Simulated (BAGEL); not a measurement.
# CH3FSSi (SMILES FC1[SiH2]S1): HF/STO-3G (density fitting with qzvpp-jkfit)

Aim: the energy change on altering one bond length of CH3FSSi at HF/STO-3G (density fitting with qzvpp-jkfit), from 2 runs. 

The results are computed with BAGEL 1.2.2.

30 further runs of the same task are left out: 30 set aside as unsound or not needed.

## Step 1: Starting point

The species is CH3FSSi (7 atoms), meant as a singlet with charge 0. SMILES: `FC1[SiH2]S1`. Geometry: relaxed at PBE0-D4/def2-TZVP.

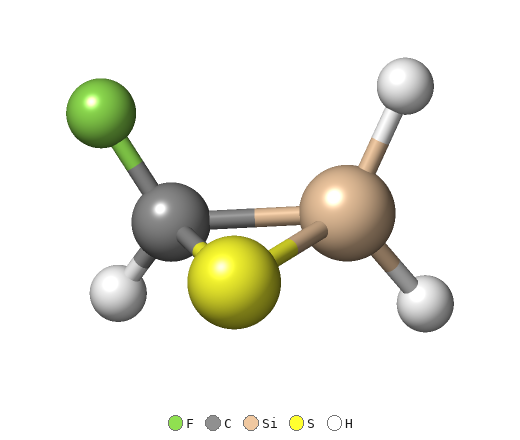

The structure, seen from a chosen angle (fluorine green, carbon grey, silicon light orange, sulfur yellow, hydrogen white).

## Step 2: The energy at HF/STO-3G (density fitting with qzvpp-jkfit)

File job.json:

```json
{ "bagel": [

{
  "title": "molecule",
  "basis": "sto-3g",
  "df_basis": "qzvpp-jkfit",
  "angstrom": "true",
  "geometry": [
    { "atom": "F", "xyz": [      -1.909000,       0.103100,       0.435700 ] },
    { "atom": "C", "xyz": [      -0.813100,       0.144100,      -0.378100 ] },
    { "atom": "Si", "xyz": [       0.883100,      -0.025600,       0.355100 ] },
    { "atom": "S", "xyz": [      -0.085400,      -1.497300,      -0.777900 ] },
    { "atom": "H", "xyz": [      -1.031700,       0.735800,      -1.262900 ] },
    { "atom": "H", "xyz": [       0.977500,      -0.211900,       1.817300 ] },
    { "atom": "H", "xyz": [       2.039800,       0.683800,      -0.235000 ] }
  ]
},

{
  "title": "hf"
},

{
  "title": "print",
  "file": "orbitals.molden",
  "orbitals": "true"
}

]}
```

Run with:

```bash
$ BAGEL_NUM_THREADS=1 BAGEL job.json > job.out
```

What it wrote:

```text
* using 1 threads per process

  ===============================================================
  ===============================================================

  *** Geometry ***

  { "atom" : "F", "xyz" : [     -3.607487,      0.194831,      0.823354 ] },
  { "atom" : "C", "xyz" : [     -1.536536,      0.272310,     -0.714505 ] },
  { "atom" : "Si", "xyz" : [      1.668817,     -0.048377,      0.671042 ] },
  { "atom" : "S", "xyz" : [     -0.161383,     -2.829487,     -1.470018 ] },
  { "atom" : "H", "xyz" : [     -1.949630,      1.390460,     -2.386535 ] },
  { "atom" : "H", "xyz" : [      1.847207,     -0.400433,      3.434199 ] },
  { "atom" : "H", "xyz" : [      3.854663,      1.292195,     -0.444086 ] },

  Number of auxiliary basis functions:      462

  Since a DF basis is specified, we compute 2- and 3-index integrals:
    o Being stored without compression. Storage requirement is 0.004 GB

  Number of basis functions:       31
  Number of electrons      :       48

    * METHOD: MOLECULE                             0.15

  *** RHF ***

  === Nuclear Repulsion ===
   213.4406715523

      * DIIS with orbital gradients will be used.

  === RHF iteration (sto-3g) ===
      0       -815.81429923          0.01829859           0.02
      1       -815.91873509          0.00702174           0.02
      2       -815.93372055          0.00116937           0.02
      3       -815.93457889          0.00024397           0.02
      4       -815.93461709          0.00005416           0.02
      5       -815.93461904          0.00001307           0.02
      6       -815.93461918          0.00000337           0.02
      7       -815.93461919          0.00000136           0.02
      8       -815.93461919          0.00000032           0.02
      9       -815.93461919          0.00000011           0.02
     10       -815.93461919          0.00000003           0.02
     11       -815.93461919          0.00000001           0.02
    * SCF iteration converged.

    * Permanent dipole moment:
           (   -0.755049,    -0.446881,    -0.141295) a.u.

    * METHOD: HF                                   0.35

    * METHOD: PRINT                                0.00

  ===============================================================
```

It took 0.64 s on 1 thread of Arm Neoverse V1, shared host.

## Step 3: The distorted shape, same level

File input.json:

```json
{ "bagel": [

{
  "title": "molecule",
  "basis": "sto-3g",
  "df_basis": "qzvpp-jkfit",
  "angstrom": true,
  "geometry": [
    { "atom": "F", "xyz": [      -2.022281,       0.326661,      -1.318951 ] },
    { "atom": "C", "xyz": [      -0.926381,       0.367661,      -2.132751 ] },
    { "atom": "Si", "xyz": [       0.769819,       0.197961,      -1.399551 ] },
    { "atom": "S", "xyz": [      -0.198681,      -1.273739,      -2.532551 ] },
    { "atom": "H", "xyz": [      -1.144981,       0.959361,      -3.017551 ] },
    { "atom": "H", "xyz": [       0.977500,      -0.211900,       1.817300 ] },
    { "atom": "H", "xyz": [       1.926519,       0.907361,      -1.989651 ] }
  ]
},

{ "title": "hf" },

{ "title": "print", "file": "orbitals.molden", "orbitals": true }

]}
```

Run with:

```bash
$ BAGEL_NUM_THREADS=1 BAGEL input.json > input.out
```

What it wrote:

```text
* using 1 threads per process

  ===============================================================
  ===============================================================

  *** Geometry ***

  { "atom" : "F", "xyz" : [     -3.821557,      0.617300,     -2.492456 ] },
  { "atom" : "C", "xyz" : [     -1.750606,      0.694779,     -4.030315 ] },
  { "atom" : "Si", "xyz" : [      1.454747,      0.374092,     -2.644768 ] },
  { "atom" : "S", "xyz" : [     -0.375453,     -2.407018,     -4.785828 ] },
  { "atom" : "H", "xyz" : [     -2.163701,      1.812930,     -5.702345 ] },
  { "atom" : "H", "xyz" : [      1.847207,     -0.400433,      3.434199 ] },
  { "atom" : "H", "xyz" : [      3.640593,      1.714664,     -3.759895 ] },

  Number of auxiliary basis functions:      462

  Since a DF basis is specified, we compute 2- and 3-index integrals:
    o Being stored without compression. Storage requirement is 0.004 GB

  Number of basis functions:       31
  Number of electrons      :       48

    * METHOD: MOLECULE                             0.15

  *** RHF ***

  === Nuclear Repulsion ===
   208.8776337487

      * DIIS with orbital gradients will be used.

  === RHF iteration (sto-3g) ===
      0       -815.29428682          0.02298430           0.02
      1       -815.30808008          0.01811452           0.02
      2       -815.56651174          0.00788775           0.02
      3       -815.60807920          0.00203326           0.02
      4       -815.61047167          0.00057345           0.02
      5       -815.61071168          0.00015597           0.02
      6       -815.61074281          0.00005532           0.02
      7       -815.61074661          0.00002314           0.02
      8       -815.61074711          0.00000620           0.02
      9       -815.61074715          0.00000323           0.02
     10       -815.61074716          0.00000161           0.02
     11       -815.61074716          0.00000060           0.02
     12       -815.61074716          0.00000016           0.02
     13       -815.61074716          0.00000008           0.02
     14       -815.61074716          0.00000003           0.02
     15       -815.61074716          0.00000001           0.02
     16       -815.61074716          0.00000000           0.02
    * SCF iteration converged.

    * Permanent dipole moment:
           (   -0.636749,    -0.439677,     0.456533) a.u.

    * METHOD: HF                                   0.45

    * METHOD: PRINT                                0.00

  ===============================================================
```

Wall time 0.75 s (1 thread of Arm Neoverse V1, shared host).

## Step 4: What came out

At HF/STO-3G (density fitting with qzvpp-jkfit):

```
                                                          quantity          value
                                         first shape: total energy  -815.93462 Eh
                                        first shape: dipole moment         2.26 D
                                          first shape: HOMO energy       -6.87 eV
                                          first shape: LUMO energy        8.91 eV
                                        first shape: HOMO–LUMO gap       15.78 eV
                                     distorted shape: total energy  -815.61075 Eh
                                    distorted shape: dipole moment         2.28 D
                                      distorted shape: HOMO energy       -4.46 eV
                                      distorted shape: LUMO energy        1.46 eV
                                    distorted shape: HOMO–LUMO gap        5.92 eV
energy change with the Si3–H6 bond stretched from 1.477 to 3.249 Å       8.813 eV
```

What this shows: One bond (distorted shape) is far stretched, which a spin-restricted single reference describes badly; a broken-symmetry solution may lie lower. With the Si3–H6 bond stretched from 1.477 to 3.249 Å the energy rises by 8.81 eV (203 kcal/mol). The first shape isn't relaxed at this level, so the change isn't measured from a minimum. A restricted reference can't describe the breaking bond well at this length. The minimal basis adds a large error of its own.
